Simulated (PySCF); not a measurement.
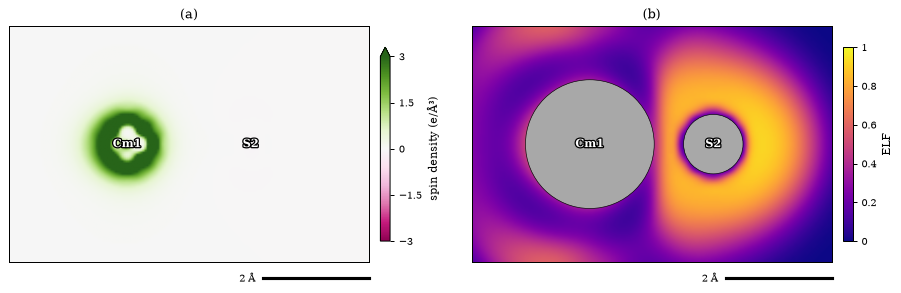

Figure. CmS (multiplicity 9). (a) spin density; (b) electron localisation function on a plane that holds the molecular axis. Grey discs cover the atomic cores in the ELF map.

These are results of PBE0/ANO-RCC-VDZP, spin-free X2C-1e, Gaussian nucleus, at a bond length of 2.334 Å (PySCF 2.14.0), not measurements.

> Read the bonding off the picture.

- Atoms in the plane: Cm and S.
- Cm–S (2.33 Å): the ELF peaks at about 0.80 in the valence shell of S, 0.8 Å from its nucleus, and is about 0.40 at the midpoint.
- The unpaired spin (8 electrons) lies mostly on Cm1 (about 8.0), in electrons by Hirshfeld's partition.
